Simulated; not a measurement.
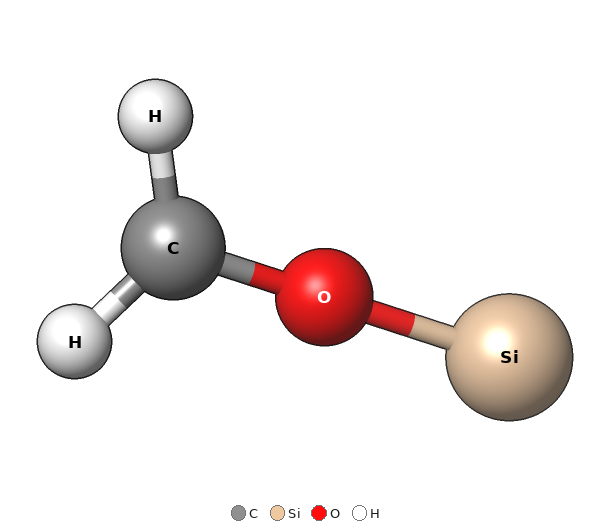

The computed structure is the end point of a PBE0-D4/def2-TZVP optimisation. No frequency run is at hand to confirm it as a minimum. Properties computed with RKS PBE0-D4/def2-TZVPP.

What does the calculation give?

The species is CH₂OSi.
- HOMO energy (Kohn–Sham orbital): −4.46 eV
- LUMO energy (Kohn–Sham orbital): −2.21 eV
- HOMO–LUMO gap: 2.24 eV

The PBE0-D4/def2-TZVPP run behind this (5 atoms in its input) needed 1.2 s (wall time) on 2 threads of Arm Neoverse V1. The host was shared, and the program was a development build.
